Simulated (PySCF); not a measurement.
**C₅H₃N₃Se (SMILES [H]/N=C/c1n[se]cc1C#N): density, localisation and related maps**

```xyz
12

N    -0.0323    2.6785    1.2168
C     0.2569    1.6836    0.6973
C     0.7340    0.5020    0.0541
C     2.0531    0.3725   -0.3113
Se    2.3151   -1.2635   -1.1059
N     0.5785   -1.6621   -0.8803
C    -0.0427   -0.6719   -0.2906
C    -1.4846   -0.8383   -0.0297
N    -2.1594    0.0729    0.5344
H     2.8363    1.1156   -0.1612
H    -1.8776   -1.8118   -0.3724
H    -3.1381   -0.2053    0.6403
```

Geometry: PBE0-D3(BJ)/def2-SVP.

The calculation used PySCF, B3LYP/def2-SVPD, SCF density, gas phase.

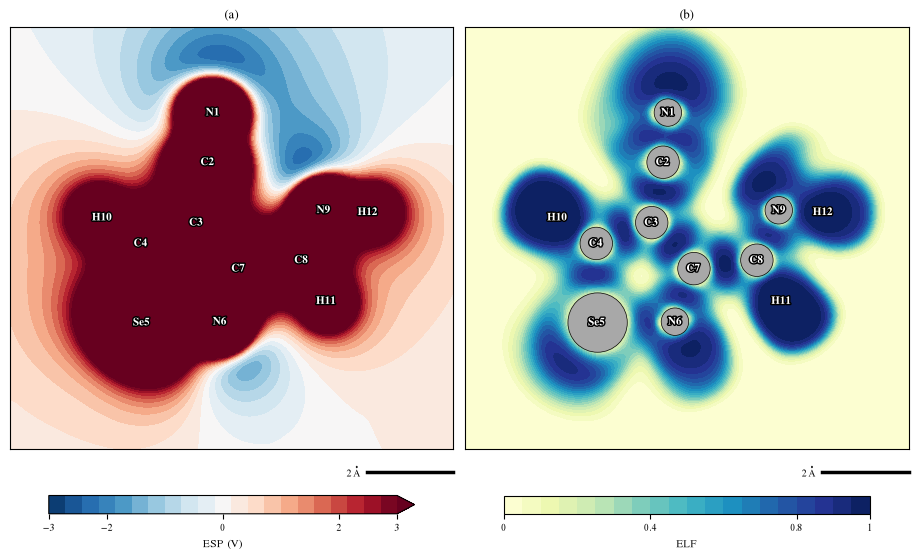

Figure 1. (a) electrostatic potential; (b) electron localisation function on the molecular plane. Grey discs cover the atomic cores in the ELF map.

Q: Interpret the plot.

A: Atoms in the plane: N, C, Se and H.
C–N (1.16 Å): the ELF peaks at about 0.85 between the atoms: a short, multiple covalent bond.
C–C (1.37 Å): the ELF peaks at about 0.95 between the atoms (a covalent bond).
Se–N (1.80 Å): the ELF peaks at about 0.85 between the atoms, as expected for localised, covalent bonding.
C–Se (1.84 Å): the ELF peaks at about 0.90 between the atoms, as expected for localised, covalent bonding.
N–H (1.02 Å): the ELF climbs to about 1 towards the hydrogen, as it does in any bond to H: an ordinary covalent bond to hydrogen.
The ELF also peaks beside Se5, N6 and N1, away from the bonds: lone-pair regions.
In this plane, outside the dense part of the molecule, the potential is most negative (−2.3 V) near N1.

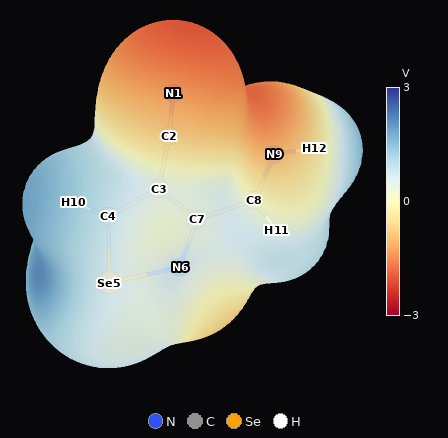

Figure 2. The electrostatic potential painted on the density surface at 0.002 e/bohr³, seen at a tilt; the colour scale runs from red (negative) to blue (positive).

Q: Which sites attract a positive test charge, and which a negative one?

A: A positive charge is drawn to the negative regions and a negative charge to the positive ones. The most negative region (about −1.9 V, or −44 kcal/mol for a unit charge) lies over N1, the most positive (about +2.1 V, or +48 kcal/mol for a unit charge) over C4 and Se5. N1 is a likely acceptor of a hydrogen bond.

Q: How polar is the molecule by this calculation?

A: Its dipole moment is 4.26 D.

Run time: the TDDFT B3LYP/def2-SVPD run behind this (12 atoms in its input) took 94 s (wall time) on one thread of Arm Neoverse N1, with a peak memory of 0.91 GiB. The host was shared with other jobs, which can slow a run.
